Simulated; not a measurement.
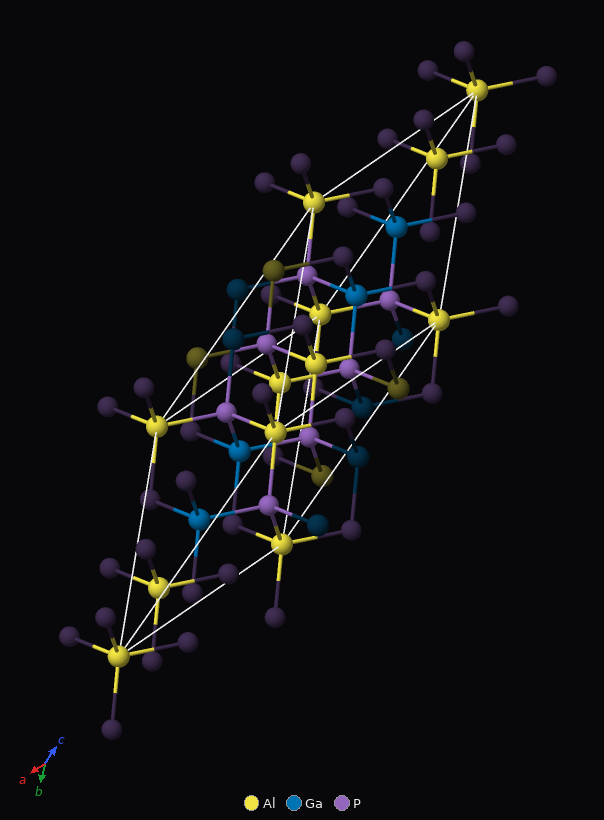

View slightly off an axis, drawn as a ball-and-stick model. The parallelepiped is the simulation cell. Atoms of adjacent cells appear where they bond to atoms in the box, in fainter colours.

Full input:
```yaml
crystal:
  lattice:
    - [-1.9474742958, 1.9474742958, 13.7636191774]
    - [1.9474742958, -1.9474742958, 13.7636191774]
    - [1.9474742958, 1.9474742958, -13.7636191774]
  atoms:
    - { symbol: Al, position: [0.2000072244, 0.2000072244, 0.0] }
    - { symbol: Al, position: [0.7999927756, 0.7999927756, 0.0] }
    - { symbol: Al, position: [0.0, 0.0, 0.0] }
    - { symbol: Ga, position: [0.5999956589, 0.5999956589, 0.0] }
    - { symbol: Ga, position: [0.4000043411, 0.4000043411, 0.0] }
    - { symbol: P, position: [0.1502236803, 0.6502236803, 0.5] }
    - { symbol: P, position: [0.75, 0.25, 0.5] }
    - { symbol: P, position: [0.3497763197, 0.8497763197, 0.5] }
    - { symbol: P, position: [0.950237689, 0.450237689, 0.5] }
    - { symbol: P, position: [0.549762311, 0.049762311, 0.5] }
basis:
  ecutwfc: 420
kpoints:
  mp_grid: { grid: [10, 10, 10] }
  band_path:
    path:
      - [[0.0, 0.0, 0.0], [0.0, 0.0, 0.5], [0.25, 0.25, 0.25], [0.0, 0.5, 0.0], [0.0, 0.0, 0.0], [0.5, 0.5, -0.5], [0.25500516, 0.74499484, -0.25500516]]
      - [[-0.25500516, 0.25500516, 0.25500516], [0.0, 0.0, 0.0]]
      - [[0.0, 0.0, 0.5], [-0.01001032, 0.01001032, 0.5]]
      - [[0.5, 0.5, -0.01001032], [0.5, 0.5, -0.5]]
    npoints: 14
hamiltonian:
  xc: pbe
scf:
  occupations: { method: gaussian, width: 0.02 }
  n_extra_bands: 25
output:
  forces: true
  stress: true
  eigenvalues: true
  populations: true
  dos: { projected: true, de: 0.02, nscf_kmesh: { grid: [15, 15, 15] } }
  bader: true
  write_density: true
  write_potential: true
  elf: true
  volumetric_format: npy
```
Run as:
```sh
dft run input.yaml --threads 4 --pin off --max-ram 8192MiB --backend cpu --events-out ev --progress --plain --runs-dir out
```

Method used: DFT PBE, scalar-relativistic, plane waves, PAW. It ran with 420 eV cutoff, a 10×10×10 k-point mesh, Gaussian smearing of 0.02 eV, no spin polarisation.

What net charge does each kind of atom have (Bader)?

Answer. Al +2.09 e; Ga +0.84 e; P -2.08 to -1.47 e.

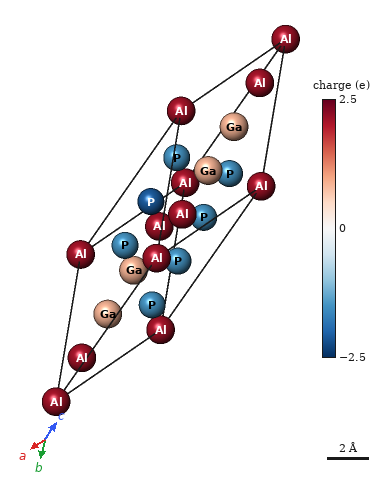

The atoms coloured by those charges.

The cell started as a structure type filled with these elements by a generator (whether the compound takes this form wasn't checked). Earlier steps of the study, as a rule a relaxation of our own, may have changed the cell and positions, so they can lie some per cent off the listed ones. A calculation with the program used it as input.

Time and hardware: the PBE single point behind this (10 atoms in its input) took 5 min on 4 threads of Intel Xeon at 2.5 GHz (Skylake/Cascade Lake), with a peak memory of 2.1 GiB. The host was shared, and the program was a development build.
